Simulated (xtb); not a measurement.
**Run report: CH₃Cl₂FZr, single-point calculation**

System: CH₃Cl₂FZr.
Method: GFN1-xTB (xtb 6.7.1 later snapshot).

The geometry comes from this level: GFN2-xTB.

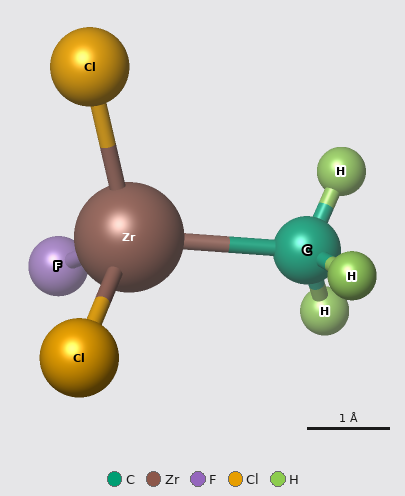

The input geometry (ball-and-stick view, seen at a tilt). Sticks mark near contacts. Bond lengths as drawn: Cl–Zr 2.27 Å, C–H 1.10 to 1.11 Å, C–Zr 2.21 Å and F–Zr 1.85 Å.

Input file (mol.xyz)
```
8
start
C     -0.887140    -0.194370     0.803490
Zr     0.786820     0.097360    -0.608270
F      2.217660    -0.905260     0.009430
Cl     0.152970    -0.552700    -2.689350
Cl     1.304360     2.306350    -0.712730
H     -0.849900     0.539200     1.629200
H     -0.854640    -1.200470     1.259170
H     -1.870140    -0.090120     0.309080
```

File xcontrol
```
$scc
   maxiterations=20
$end
```

Launch command:
```bash
xtb mol.xyz -c 0 --gfn 1 -I xcontrol -P 1 | tee mol.out
```

The program's output
```
* xtb version 6.7.1
   ID    Z sym.   atoms
    1    6 C      1
    2   40 Zr     2
    3    9 F      3
    4   17 Cl     4, 5
    5    1 H      6-8

           -------------------------------------------------
          |                Calculation Setup                |
           -------------------------------------------------

          program call               : xtb mol.xyz -c 0 --gfn 1 -I xcontrol -P 1
          coordinate file            : mol.xyz
          omp threads                :                     1

           -------------------------------------------------
          |                 G F N 1 - x T B                 |
           -------------------------------------------------

      * Hamiltonian:
        H0-scaling (s, p, d)           1.850000    2.250000    2.000000
        zeta-weighting                 0.000000
      * Dispersion:
        s8                             2.400000
        a1                             0.630000
        a2                             5.000000
        s9                             0.000000
      * Repulsion:
        kExp                           1.500000
        rExp                           1.000000
      * Coulomb:
        alpha                          2.000000
        third order                    atomic
        anisotropic                    false
      * Halogen bond correction:
        rad-scale                      1.300000
        damping                        0.440000

          ...................................................
          :                      SETUP                      :
          :.................................................:
          :  # basis functions                  44          :
          :  # atomic orbitals                  41          :
          :  # shells                           19          :
          :  # electrons                        32          :
          :  # halogen bonds                     0          :
          :  max. iterations                    20          :
          :  Hamiltonian                  GFN1-xTB          :
          :  restarted?                      false          :
          :  GBSA solvation                  false          :
          :  PC potential                    false          :
          :  electronic temp.          300.0000000     K    :
          :  accuracy                    1.0000000          :
          :  -> integral cutoff          0.2500000E+02      :
          :  -> integral neglect         0.1000000E-07      :
          :  -> SCF convergence          0.1000000E-05 Eh   :
          :  -> wf. convergence          0.2000000E-04 e    :
          :  Broyden damping             0.4000000          :
          :  net charge                          0          :
          :  unpaired electrons                  0          :
          ...................................................

 iter      E             dE          RMSdq      gap      omega  full diag
   1    -19.0485618 -0.190486E+02  0.853E+00    2.61       0.0  T
   2    -19.0527720 -0.421025E-02  0.498E+00    2.30       1.0  T
   3    -19.0513237  0.144831E-02  0.767E-01    2.56       1.0  T
   4    -19.0535511 -0.222742E-02  0.213E-01    2.34       1.0  T
   5    -19.0536045 -0.533317E-04  0.569E-02    2.36       1.0  T
   6    -19.0536146 -0.101594E-04  0.108E-02    2.35       3.3  T
   7    -19.0536147 -0.958866E-07  0.417E-03    2.36       8.5  T
   8    -19.0536148 -0.247695E-07  0.136E-04    2.36     259.1  T
   9    -19.0536148 -0.567546E-10  0.247E-05    2.36    1430.9  T

   *** convergence criteria satisfied after 9 iterations ***

         #    Occupation            Energy/Eh            Energy/eV
      -------------------------------------------------------------
         1        2.0000           -0.9517437             -25.8983
       ...           ...                  ...                  ...
        10        2.0000           -0.5118126             -13.9271
        11        2.0000           -0.5042795             -13.7221
        12        2.0000           -0.5027642             -13.6809
        13        2.0000           -0.4992883             -13.5863
        14        2.0000           -0.4926042             -13.4044
        15        2.0000           -0.4912174             -13.3667
        16        2.0000           -0.4427582             -12.0481 (HOMO)
        17                         -0.3561678              -9.6918 (LUMO)
        18                         -0.3545294              -9.6472
        19                         -0.3261611              -8.8753
        20                         -0.3218157              -8.7571
        21                         -0.3091131              -8.4114
       ...                                ...                  ...
        41                          0.6530254              17.7697
      -------------------------------------------------------------
                  HL-Gap            0.0865905 Eh            2.3562 eV
             Fermi-level           -0.3994630 Eh          -10.8699 eV

 SCC (total)                   0 d,  0 h,  0 min,  0.008 sec
 SCC setup                      ...        0 min,  0.000 sec (  0.979%)
 Dispersion                     ...        0 min,  0.000 sec (  0.421%)
 classical contributions        ...        0 min,  0.000 sec (  0.092%)
 integral evaluation            ...        0 min,  0.002 sec ( 25.074%)
 iterations                     ...        0 min,  0.003 sec ( 32.012%)
 molecular gradient             ...        0 min,  0.003 sec ( 39.132%)
 printout                       ...        0 min,  0.000 sec (  2.094%)

         :::::::::::::::::::::::::::::::::::::::::::::::::::::
         ::                     SUMMARY                     ::
         :::::::::::::::::::::::::::::::::::::::::::::::::::::
         :: total energy             -18.959676131440 Eh    ::
         :: gradient norm              0.027705605858 Eh/a0 ::
         :: HOMO-LUMO gap              2.356246246074 eV    ::
         ::.................................................::
         :: SCC energy               -19.053614753964 Eh    ::
         :: -> electrostatic           0.085077142793 Eh    ::
         :: repulsion energy           0.097089622649 Eh    ::
         :: dispersion energy         -0.003151000124 Eh    ::
         :: halogen bond corr.         0.000000000000 Eh    ::
         :: add. restraining           0.000000000000 Eh    ::
         :: total charge              -0.000000000000 e     ::
         :::::::::::::::::::::::::::::::::::::::::::::::::::::

           -------------------------------------------------
          |                Property Printout                |
           -------------------------------------------------

    * Orbital Energies and Occupations

         #    Occupation            Energy/Eh            Energy/eV
      -------------------------------------------------------------
         1        2.0000           -0.9517437             -25.8983
       ...           ...                  ...                  ...
         4        2.0000           -0.6586119             -17.9217
         5        2.0000           -0.5372461             -14.6192
         6        2.0000           -0.5363406             -14.5946
         7        2.0000           -0.5308402             -14.4449
         8        2.0000           -0.5218532             -14.2003
         9        2.0000           -0.5193624             -14.1326
        10        2.0000           -0.5118126             -13.9271
        11        2.0000           -0.5042795             -13.7221
        12        2.0000           -0.5027642             -13.6809
        13        2.0000           -0.4992883             -13.5863
        14        2.0000           -0.4926042             -13.4044
        15        2.0000           -0.4912174             -13.3667
        16        2.0000           -0.4427582             -12.0481 (HOMO)
        17                         -0.3561678              -9.6918 (LUMO)
        18                         -0.3545294              -9.6472
        19                         -0.3261611              -8.8753
        20                         -0.3218157              -8.7571
        21                         -0.3091131              -8.4114
        22                         -0.1532590              -4.1704
        23                         -0.0891788              -2.4267
        24                         -0.0865235              -2.3544
        25                         -0.0628931              -1.7114
        26                         -0.0621701              -1.6917
        27                         -0.0619625              -1.6861
       ...                                ...                  ...
        41                          0.6530254              17.7697
      -------------------------------------------------------------
                  HL-Gap            0.0865905 Eh            2.3562 eV
             Fermi-level           -0.3994630 Eh          -10.8699 eV

  Mulliken/CM5 charges         n(s)   n(p)   n(d)
     1     -0.35555 -0.56324   0.982  3.373  0.000
     2      1.27152  1.72437   0.490  1.121  1.118
     3     -0.43779 -0.60242   1.770  5.668  0.000
     4     -0.34947 -0.46024   1.820  5.534 -0.004
     5     -0.34968 -0.46027   1.820  5.534 -0.004
     6      0.07309  0.12004   0.927  0.000  0.000
     7      0.07680  0.12377   0.923  0.000  0.000
     8      0.07108  0.11799   0.929  0.000  0.000

Wiberg/Mayer (AO) data.
largest (>0.10) Wiberg bond orders for each atom

 ---------------------------------------------------------------------------
     #   Z sym  total        # sym  WBO       # sym  WBO       # sym  WBO
 ---------------------------------------------------------------------------
     1   6      3.824 --     2      1.045     6      0.912     8      0.912
                             7      0.911
     2  40      4.410 --     4      1.087     5      1.087     1      1.045
                             3      0.964
     3   9      1.023 --     2      0.964
     4  17      1.152 --     2      1.087
     5  17      1.152 --     2      1.087
     6   1      0.990 --     1      0.912
     7   1      0.989 --     1      0.911
     8   1      0.990 --     1      0.912
 ---------------------------------------------------------------------------

Topologies differ in total number of bonds
Writing topology from bond orders to xtbtopo.mol

 dipole moment from electron density (au)
     X       Y       Z
  -0.6474  -0.3481   0.8698  total (Debye):    2.894

           -------------------------------------------------
          | TOTAL ENERGY              -18.959676131440 Eh   |
          | GRADIENT NORM               0.027705605858 Eh/α |
          | HOMO-LUMO GAP               2.356246246074 eV   |
           -------------------------------------------------

------------------------------------------------------------------------
------------------------------------------------------------------------
 total:
 *  cpu-time:     0 d,  0 h,  0 min,  0.014 sec
 * ratio c/w:     0.999 speedup
 SCF:
 *  cpu-time:     0 d,  0 h,  0 min,  0.008 sec
 * ratio c/w:     0.998 speedup
```

Standard error
```
normal termination of xtb
```

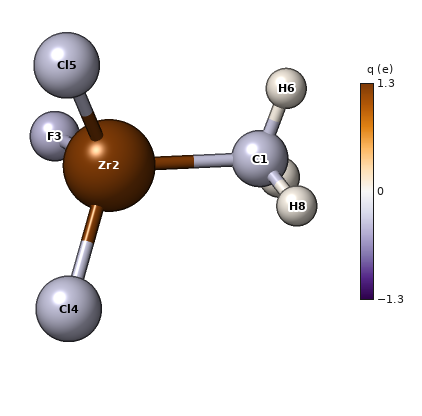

Mulliken charges, as the colour of each atom (ball-and-stick view, seen at a tilt; atoms are numbered from 1 in the order of the input). By element: C −0.36, Zr +1.27, F −0.44, Cl −0.35 and H +0.07 to +0.08 e.

Key numbers

```csv
quantity,value
outcome,converged
electrons treated,32
total energy,−18.959676 hartree
dispersion energy,−0.003151 hartree
basis functions,44
HOMO,−12.05 eV
LUMO,−9.69 eV
dipole moment,2.90 D
hardware,"1 thread of Arm Neoverse V1, 24 GiB of memory available, shared host"
peak memory,0.075 GiB
```

Notes

Settings chosen away from the usual ones: method = gfn1-xtb; task = energy; x = {"max_iter": 20}.
